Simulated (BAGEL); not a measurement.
# C2H2FNO (SMILES N#COCF): HF/cc-pVDZ (density fitting with qzvpp-jkfit)

What is the energy change on altering one bond length of C2H2FNO at HF/cc-pVDZ (density fitting with qzvpp-jkfit)? 

The results are computed with BAGEL 1.2.2.

1 further run of the same task is left out (set aside as unsound or not needed).

**1. The molecule**

The species is C2H2FNO (7 atoms), meant as a singlet with charge 0. As SMILES, `N#COCF`. The coordinates come from a PBE0-D4/def2-TZVP relaxation. This is a higher conformer, about 8 kJ/mol above the lowest found by a separate search.

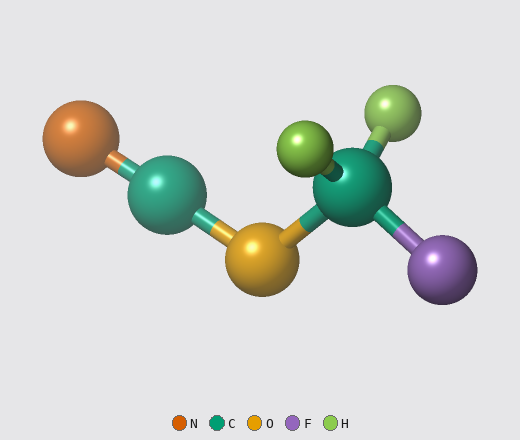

Viewed from a chosen angle; nitrogen orange, carbon teal, oxygen amber, fluorine purple, hydrogen green.

**2. The energy at HF/cc-pVDZ (density fitting with qzvpp-jkfit)**

The input, calc.json:

```json
{ "bagel" : [

{
  "title" : "molecule",
  "basis" : "cc-pvdz.json",
  "df_basis" : "qzvpp-jkfit",
  "angstrom" : true,
  "geometry" : [
    { "atom" : "N", "xyz" : [       1.845800,      -0.989600,       1.394100 ] },
    { "atom" : "C", "xyz" : [       1.086400,      -0.857300,       0.535600 ] },
    { "atom" : "O", "xyz" : [       0.249300,      -0.730400,      -0.430000 ] },
    { "atom" : "C", "xyz" : [      -0.589600,       0.431400,      -0.337100 ] },
    { "atom" : "F", "xyz" : [      -1.373100,       0.390700,      -1.418800 ] },
    { "atom" : "H", "xyz" : [      -1.195200,       0.361300,       0.569800 ] },
    { "atom" : "H", "xyz" : [       0.037700,       1.326000,      -0.359300 ] }
  ]
},

{
  "title" : "hf"
},

{
  "title" : "print",
  "file" : "orbitals.molden",
  "orbitals" : true
}

]}
```

The basis set cc-pVDZ is read from a file made from the Basis Set Exchange's data (not shown).

Started as:

```sh
$ BAGEL_NUM_THREADS=1 BAGEL calc.json > calc.out
```

The log of the run:

```text
* using 1 threads per process

  ===============================================================
  ===============================================================

  *** Geometry ***

  { "atom" : "N", "xyz" : [      3.488056,     -1.870073,      2.634467 ] },
  { "atom" : "C", "xyz" : [      2.052998,     -1.620062,      1.012137 ] },
  { "atom" : "O", "xyz" : [      0.471109,     -1.380256,     -0.812582 ] },
  { "atom" : "C", "xyz" : [     -1.114183,      0.815228,     -0.637027 ] },
  { "atom" : "F", "xyz" : [     -2.594783,      0.738316,     -2.681143 ] },
  { "atom" : "H", "xyz" : [     -2.258601,      0.682758,      1.076766 ] },
  { "atom" : "H", "xyz" : [      0.071243,      2.505777,     -0.678979 ] },

  Number of auxiliary basis functions:      417

  Since a DF basis is specified, we compute 2- and 3-index integrals:
    o Being stored without compression. Storage requirement is 0.021 GB

  Number of basis functions:       80
  Number of electrons      :       38

    * METHOD: MOLECULE                             0.17

  *** RHF ***

  === Nuclear Repulsion ===
   158.0479698843

      * DIIS with orbital gradients will be used.

  === RHF iteration (cc-pvdz.json) ===
      0       -305.37350509          0.01858561           0.04
      1       -305.49457861          0.01570510           0.04
      2       -305.61853184          0.00228056           0.04
      3       -305.62150685          0.00119497           0.04
      4       -305.62252293          0.00021655           0.04
      5       -305.62258157          0.00008696           0.04
      6       -305.62258976          0.00002918           0.04
      7       -305.62259087          0.00001421           0.04
      8       -305.62259115          0.00000846           0.04
      9       -305.62259124          0.00000461           0.04
     10       -305.62259129          0.00000225           0.04
     11       -305.62259129          0.00000049           0.04
     12       -305.62259129          0.00000021           0.04
     13       -305.62259129          0.00000007           0.04
     14       -305.62259129          0.00000003           0.04
     15       -305.62259129          0.00000002           0.04
     16       -305.62259129          0.00000001           0.04
    * SCF iteration converged.

    * Permanent dipole moment:
           (    0.857230,    -0.869215,     0.223738) a.u.

    * METHOD: HF                                   0.82

    * METHOD: PRINT                                0.02

  ===============================================================
```

Wall time 1.1 s (1 thread of Arm Neoverse V1, shared host); peak memory 0.096 GiB.

**3. The distorted shape**

The input, job.json:

```json
{ "bagel": [

{
  "title": "molecule",
  "basis": "cc-pvdz.json",
  "df_basis": "qzvpp-jkfit",
  "angstrom": "true",
  "geometry": [
    { "atom": "N", "xyz": [    1.751688,   -1.123814,    1.397431 ] },
    { "atom": "C", "xyz": [    0.992288,   -0.991514,    0.538931 ] },
    { "atom": "O", "xyz": [    0.155188,   -0.864614,   -0.426669 ] },
    { "atom": "C", "xyz": [   -0.683712,    0.297186,   -0.333769 ] },
    { "atom": "F", "xyz": [   -1.467212,    0.256486,   -1.415469 ] },
    { "atom": "H", "xyz": [   -1.289312,    0.227086,    0.573131 ] },
    { "atom": "H", "xyz": [    0.037700,    1.326000,   -0.359300 ] }
  ]
},
{
  "title": "hf"
},
{
  "title": "print",
  "file": "orbitals.molden",
  "orbitals": "true"
}

]}
```

The basis set cc-pVDZ is read from a file made from the Basis Set Exchange's data (not shown).

Started as:

```sh
$ BAGEL_NUM_THREADS=1 BAGEL job.json > job.out
```

The log of the run:

```text
* using 1 threads per process

  ===============================================================
  ===============================================================

  *** Geometry ***

  { "atom" : "N", "xyz" : [      3.310211,     -2.123701,      2.640762 ] },
  { "atom" : "C", "xyz" : [      1.875153,     -1.873690,      1.018432 ] },
  { "atom" : "O", "xyz" : [      0.293263,     -1.633884,     -0.806288 ] },
  { "atom" : "C", "xyz" : [     -1.292028,      0.561600,     -0.630732 ] },
  { "atom" : "F", "xyz" : [     -2.772629,      0.484688,     -2.674849 ] },
  { "atom" : "H", "xyz" : [     -2.436447,      0.429130,      1.083061 ] },
  { "atom" : "H", "xyz" : [      0.071243,      2.505777,     -0.678979 ] },

  Number of auxiliary basis functions:      417

  Since a DF basis is specified, we compute 2- and 3-index integrals:
    o Being stored without compression. Storage requirement is 0.021 GB

  Number of basis functions:       80
  Number of electrons      :       38

    * METHOD: MOLECULE                             0.17

  *** RHF ***

  === Nuclear Repulsion ===
   157.3331122706

      * DIIS with orbital gradients will be used.

  === RHF iteration (cc-pvdz.json) ===
      0       -305.35230391          0.01880206           0.04
      1       -305.47654667          0.01583373           0.04
      2       -305.60347510          0.00228202           0.04
      3       -305.60656052          0.00120657           0.04
      4       -305.60761007          0.00021740           0.04
      5       -305.60766923          0.00008745           0.04
      6       -305.60767754          0.00002908           0.04
      7       -305.60767868          0.00001427           0.04
      8       -305.60767895          0.00000849           0.04
      9       -305.60767905          0.00000461           0.04
     10       -305.60767909          0.00000231           0.04
     11       -305.60767910          0.00000049           0.04
     12       -305.60767910          0.00000021           0.04
     13       -305.60767910          0.00000007           0.04
     14       -305.60767910          0.00000003           0.04
     15       -305.60767910          0.00000002           0.04
     16       -305.60767910          0.00000001           0.04
    * SCF iteration converged.

    * Permanent dipole moment:
           (    0.868545,    -0.832272,     0.220223) a.u.

    * METHOD: HF                                   0.86

    * METHOD: PRINT                                0.02

  ===============================================================
```

Run time: 1.2 s. Hardware: 1 thread of Arm Neoverse V1, shared host; peak memory 0.097 GiB.

**4. Outcome**

At HF/cc-pVDZ (density fitting with qzvpp-jkfit):

| quantity | value |
| --- | --- |
| first shape: total energy | -305.62259 Eh |
| first shape: dipole moment | 3.15 D |
| first shape: HOMO energy | -12.31 eV |
| first shape: LUMO energy | 4.39 eV |
| first shape: HOMO–LUMO gap | 16.70 eV |
| distorted shape: total energy | -305.60768 Eh |
| distorted shape: dipole moment | 3.11 D |
| distorted shape: HOMO energy | -12.31 eV |
| distorted shape: LUMO energy | 4.08 eV |
| distorted shape: HOMO–LUMO gap | 16.39 eV |
| energy change with the C4–H7 bond stretched from 1.093 to 1.257 Å | 0.406 eV |

In words: With the C4–H7 bond stretched from 1.093 to 1.257 Å the energy rises by 0.41 eV (9.4 kcal/mol). The first shape isn't relaxed at this level, so the change isn't measured from a minimum.
